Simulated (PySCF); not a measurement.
**CH8BN2P, SMILES `CNB(N)P`: what the electrons do**

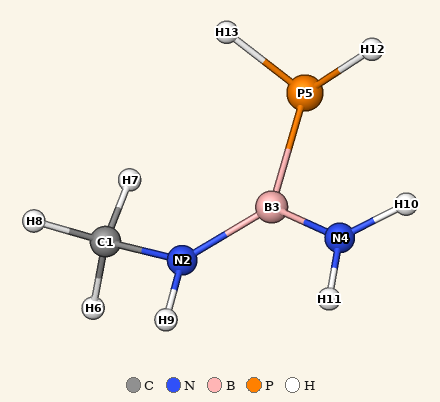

The molecule, with its atoms numbered as below. No frequency check shows the geometry to be a minimum.

Cartesian coordinates (Å):

```
C1      -2.0987    0.6038   -0.0180
N2      -1.2260   -0.5440    0.0254
B3       0.1731   -0.5572   -0.0019
N4       0.8646   -1.7789    0.0061
P5       1.1700    1.0977   -0.1050
H6      -2.7924    0.5366   -0.8617
H7      -1.4962    1.5042   -0.1380
H8      -2.6840    0.6937    0.9038
H9      -1.7313   -1.4165    0.0764
H10      1.8646   -1.8477   -0.0488
H11      0.4083   -2.6747    0.0019
H12      2.3542    0.5851    0.4007
H13      0.7834    1.5768    1.1368
```

### 1. Bonding charge

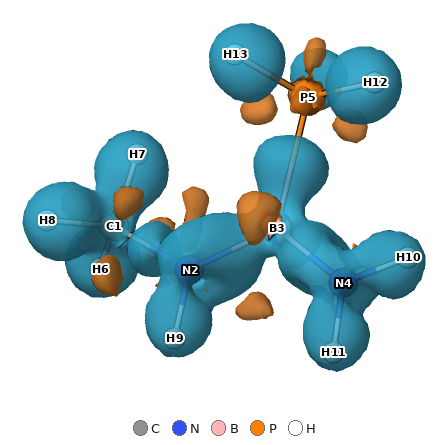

Deformation density (molecule less spherical, spin-averaged free atoms at the same positions), surfaces at ±0.09 e/Å³; light blue: gain, orange: loss.

Level of theory: PBE/6-31+G* (PySCF), at a geometry from GFN2-xTB.

**Describe the bonding that the map shows.**

The five largest and four smallest: N2–H9: +0.73 e/Å³ at the bond critical point (bond length 1.01 Å). N4–H10: +0.73 e/Å³ at the bond critical point (bond length 1.00 Å). N4–H11: +0.72 e/Å³ at the bond critical point (bond length 1.00 Å). C1–H7: +0.64 e/Å³ at the bond critical point (bond length 1.09 Å). C1–H6: +0.63 e/Å³ at the bond critical point (bond length 1.09 Å). B3–P5: +0.31 e/Å³ at the bond critical point (bond length 1.94 Å). C1–N2: +0.28 e/Å³ at the bond critical point (bond length 1.44 Å). P5–H13: +0.18 e/Å³ at the bond critical point (bond length 1.39 Å). P5–H12: +0.18 e/Å³ at the bond critical point (bond length 1.39 Å). In all, 2.6 electrons gather in the regions of gain relative to the promolecule.

**Where do the Hirshfeld charges lie?**

The highest Hirshfeld charge is on H9 (+0.12 e), the lowest on N4 (−0.24 e).

```json
{"atom": "C1", "charge (e)": "−0.04"}
{"atom": "N2", "charge (e)": "−0.18"}
{"atom": "B3", "charge (e)": "+0.07"}
{"atom": "N4", "charge (e)": "−0.24"}
{"atom": "P5", "charge (e)": "−0.04"}
{"atom": "H6", "charge (e)": "+0.04"}
{"atom": "H7", "charge (e)": "+0.04"}
{"atom": "H8", "charge (e)": "+0.03"}
{"atom": "H9", "charge (e)": "+0.12"}
{"atom": "H10", "charge (e)": "+0.12"}
{"atom": "H11", "charge (e)": "+0.12"}
{"atom": "H12", "charge (e)": "−0.01"}
{"atom": "H13", "charge (e)": "−0.01"}
```

### 2. Local ionisation energy

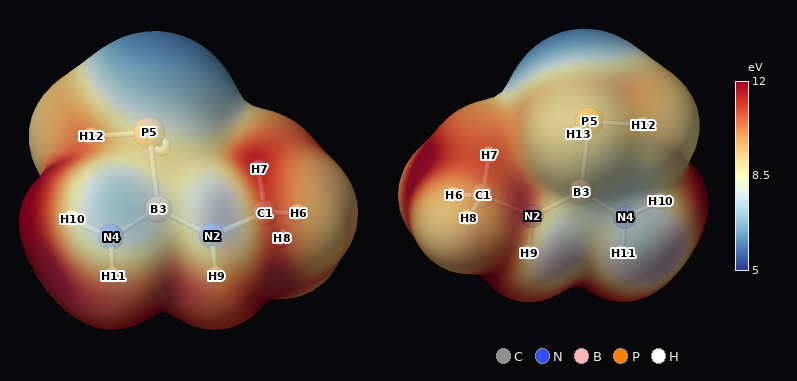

Average local ionisation energy on the surface of electron density 0.001 a.u. (back view left, front view right).

**Where are the most loosely bound electrons on this surface?**

The lowest value is 5.9 eV, 2.4 Å from P5. Further minima include 7.0 eV, over N4, off the plane of its three bonds (2.1 Å); 7.3 eV, over N2, off the plane of its three bonds (2.1 Å); 7.4 eV, over N2, off the plane of its three bonds (2.1 Å). For comparison, the highest occupied orbital lies at −5.3 eV.

### 3. In an electric field

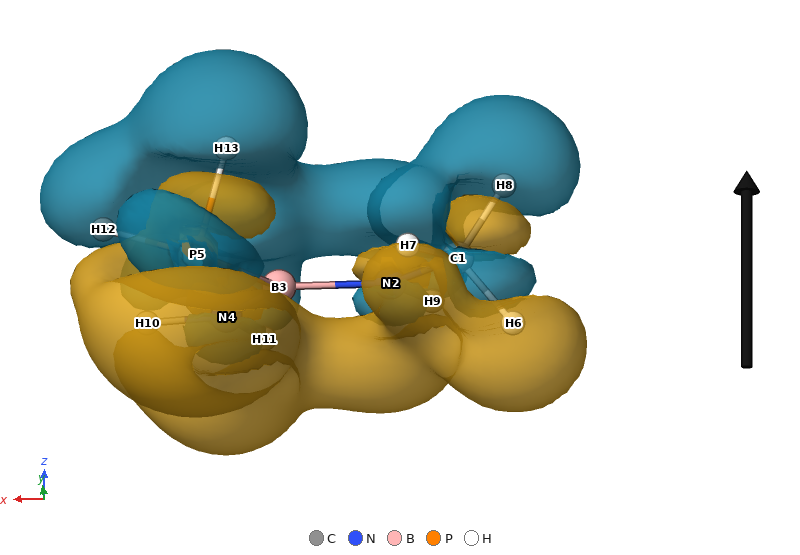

Change of the electron density in a uniform field of 0.21 V/Å along +z (arrow), surfaces at ±0.0008 e/Å³ (yellow: gain, teal: loss).

PySCF calculation, PBE/aug-cc-pVDZ, gas phase; geometry: GFN2-xTB.

**How large is the response?**

The induced dipole is 0.62 D (along the field); α along this axis, from the fields in both directions, is 61 bohr³ (9.1 Å³).

**Which atoms gain and lose the most charge?**

Electrons gather most on P5 (Hirshfeld charge changes by −0.012 e) and leave H13 most (+0.009 e); 0.060 electrons are displaced in all.

### 4. Stretching a bond

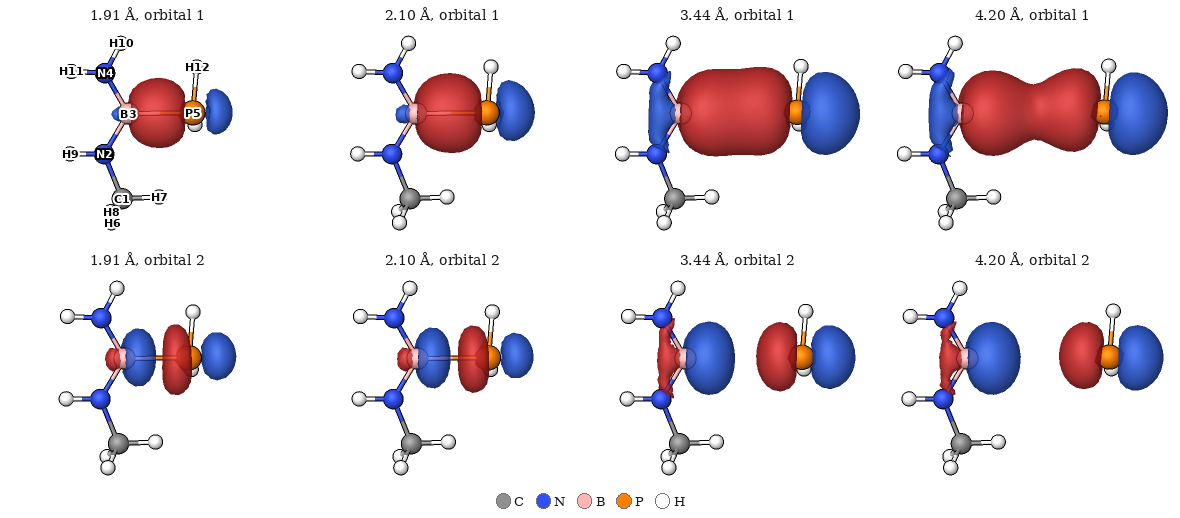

Rigid stretch of the B3–P5 bond. The two CASSCF(2,2) natural orbitals nearest half filling (orbital 1 the more occupied).

Level of theory: 6-31G* basis (PySCF), at a geometry from GFN2-xTB.

**How do the occupations change along the stretch?**

1.91 Å: 1.98 and 0.02; 2.10 Å: 1.97 and 0.03; 3.44 Å: 1.63 and 0.37; 4.20 Å: 1.30 and 0.70. At the longest distance computed (5.35 Å) they are 1.06 and 0.94, and the effective number of unpaired electrons is 2.0.

**Where does the UHF solution part from RHF?**

Between 2.58 Å (⟨S²⟩ = 0, the two coincide) and 2.96 Å (⟨S²⟩ = 0.58); at 5.35 Å ⟨S²⟩ is 1.02 and UHF lies 3.9 eV below RHF.

**How much energy does the stretch cost?**

By CASSCF, 3.0 eV from the lowest point of the scan (2.10 Å) to 5.35 Å; RHF gives 6.5 eV from its own lowest point. The fragments aren't relaxed and dynamic correlation is missing, so this isn't a bond dissociation energy.

The PySCF runs shown took 20 s, 110 s and 10 min on 1 thread of Arm Neoverse V1, on a shared host.
